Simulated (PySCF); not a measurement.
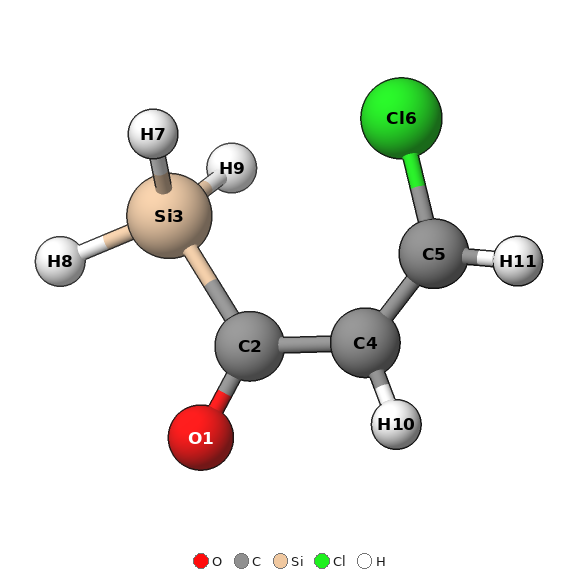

The geometry was computed by an optimisation with GFN2-xTB. No frequency run is at hand to confirm it as a minimum. Properties computed with B3LYP/pcJ-1 indirect spin-spin coupling, non-relativistic, gas phase (PySCF 2.14.0). Isotopes: 13C, 1H, 17O, 29Si.

Give the spin–spin coupling constants of these pairs, with the number of bonds between them: C2/Si3, Si3/H9, Si3/H8, O1/Si3, Si3/C4, Si3/C5, Si3/H10.

```tsv
pair	bonds apart	J (Hz)
C2, Si3	1	−66.8
Si3, H9	1	−220.7
Si3, H8	1	−220.5
O1, Si3	2	6.6
Si3, C4	2	−26.3
Si3, C5	3	1.5
Si3, H10	3	−6.2
```

The geometry is semi-empirical. Around Si such bond lengths and angles can be off by a tenth of an ångström or more and by several degrees, and values that hang on the shape move with them.

The B3LYP/pcJ-1 indirect spin-spin coupling run behind this (11 atoms in its input) took 75 s of wall time on one thread of Intel Xeon at 2.5 GHz, with a peak memory of 0.91 GiB. The host was shared with other jobs, which can slow a run.
